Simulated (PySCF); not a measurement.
C5H7FGeO (SMILES O=C1[CH2][GeH2][CH]=C(F)C1)

| atom | x (Å) | y (Å) | z (Å) |
| --- | --- | --- | --- |
| O | -0.0057 | -1.7549 | -1.6521 |
| C | -0.0550 | -1.2658 | -0.5513 |
| C | -1.3206 | -0.8397 | 0.0993 |
| Ge | -1.2896 | 1.1195 | -0.2543 |
| C | 0.5573 | 1.5309 | 0.1534 |
| C | 1.4273 | 0.5461 | 0.3244 |
| F | 2.7148 | 0.8415 | 0.6271 |
| C | 1.2070 | -0.9319 | 0.2271 |
| H | -2.1778 | -1.3340 | -0.3510 |
| H | -1.3086 | -1.0091 | 1.1739 |
| H | -2.2427 | 1.8527 | 0.6508 |
| H | -1.6470 | 1.4344 | -1.6755 |
| H | 0.9110 | 2.5456 | 0.2579 |
| H | 2.0682 | -1.3706 | -0.2855 |
| H | 1.1570 | -1.3568 | 1.2338 |

Geometry: GFN2-xTB.

These are results of PySCF, wB97X-D/def2-SVPD, SCF density, gas phase, not measurements.

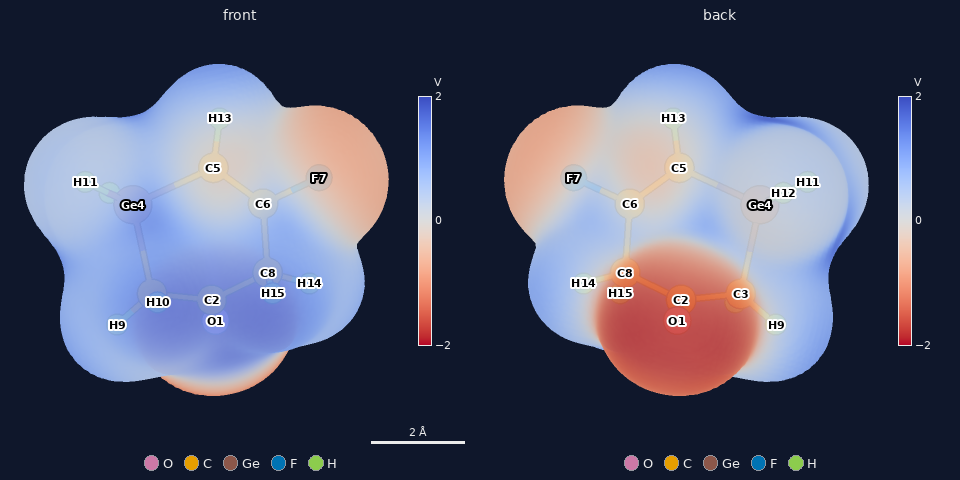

Figure 1. The molecular electrostatic potential painted on the density surface at 0.002 e/bohr³, seen from the front and from behind; the colour scale runs from red (negative) to blue (positive).

Which sites attract a positive test charge, and which a negative one?

A positive charge is drawn to the negative regions and a negative charge to the positive ones. The most negative region (about −1.7 V) lies over O1, the most positive (about +1.5 V) over Ge4. O1 is a likely acceptor of a hydrogen bond.

How polar is the molecule by this calculation?

Its dipole moment is 3.00 D.

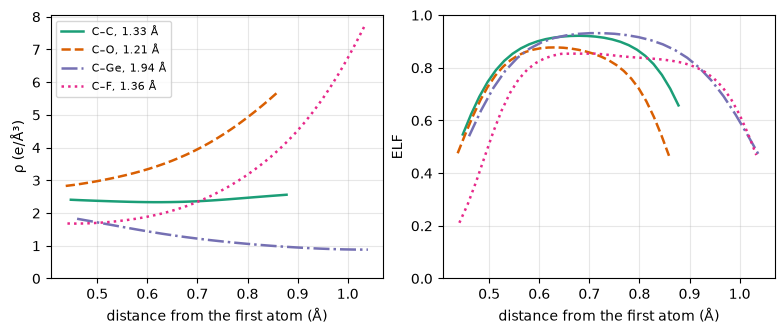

Figure 2. Electron density and electron localisation function along straight lines between neighbouring atoms. The curves leave out the atomic cores.

Compare the contacts.

C–C (1.33 Å): ρ at the midpoint is about 2.3 e/Å³; the ELF peaks at about 0.90 between the atoms: a short, multiple covalent bond.
C–O (1.21 Å): the density is about 3.4 e/Å³ at the midpoint; the ELF peaks at about 0.90 between the atoms (a multiple bond).
C–Ge (1.94 Å): ρ is about 0.9 e/Å³ halfway; the ELF peaks at about 0.95 in the valence shell of C, 0.7 Å from its nucleus, and is about 0.70 at the midpoint.
C–F (1.36 Å): the density is about 2.2 e/Å³ at the midpoint, with its minimum of 1.7 e/Å³ about 0.5 Å from C; the ELF peaks at about 0.85 between the atoms (a shared but strongly polarised pair).

Timing: the TDDFT wB97X-D/def2-SVPD run behind this (15 atoms in its input) took 89 s of wall time on one thread of Arm Neoverse V1, with a peak memory of 1 GiB. The host was shared with other jobs.
